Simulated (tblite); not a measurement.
## Frequency calculation of CoCl2

CoCl2, multiplicity 4, SMILES [Cl][Co][Cl], computed with GFN2-xTB harmonic vibrations, gas phase (tblite 0.8.0).

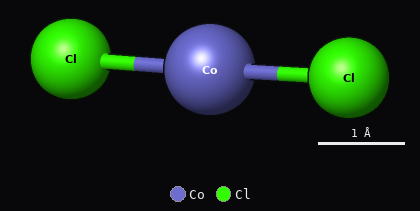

Figure 1. The structure (ball-and-stick view, seen at a tilt). Sticks mark near contacts. Bond lengths as drawn: Cl–Co 1.95 Å.

Input file:
```
{"job": {"kind": "ir", "xc": "GFN2-xTB", "basis": "xTB"}, "charge": 0, "multiplicity": 4}
Co     0.015669    -0.005612    -0.008276
Cl    -0.025528    -0.010352     1.938392
Cl     0.032811     0.010889    -1.955233
```

The first line tells a small driver script what to run in tblite; the rest is the geometry in Å.

Run on 1 CPU thread, shared host.

Launched with:
```bash
OMP_NUM_THREADS=1 python <driver script> task.json out
```

Log:
```
mode    cm-1     km/mol
  1      69.1      8.27
  2      69.1      8.34
  3     345.9      0.00
  4     474.8     62.82
ZPE 5.735  H(298)-E 20.189  G(298)-E -65.452 kJ/mol  S 287.24 J/(mol K)
```

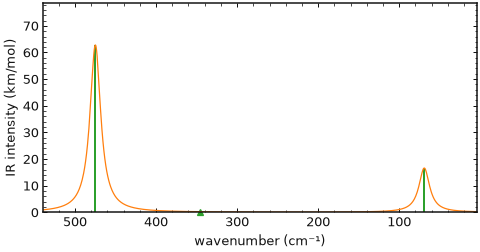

Figure 2. Harmonic infrared spectrum, unscaled: sticks (degenerate modes added up, dark ones marked on the axis) with a Lorentzian envelope of 16 cm⁻¹ full width, scaled to the tallest stick. 4 modes from 69 to 475 cm⁻¹, none imaginary. The strongest line is at 475 cm⁻¹ (63 km/mol). All modes, in cm⁻¹ (km/mol): 69 (8.3), 69 (8.3), 346 (0.0), 475 (63).

Summary:

| quantity | value |
| --- | --- |
| outcome | converged |
| total energy | −346.7692 eV |
| zero-point energy | 1.3710 kcal/mol |
| peak memory | 0.18 GiB |

Time and hardware: the GFN2-xTB harmonic vibrations run behind this (3 atoms in its input) took 0.11 s (wall time) on one thread of Arm Neoverse N1. The machine was shared with other jobs, which can slow a run.
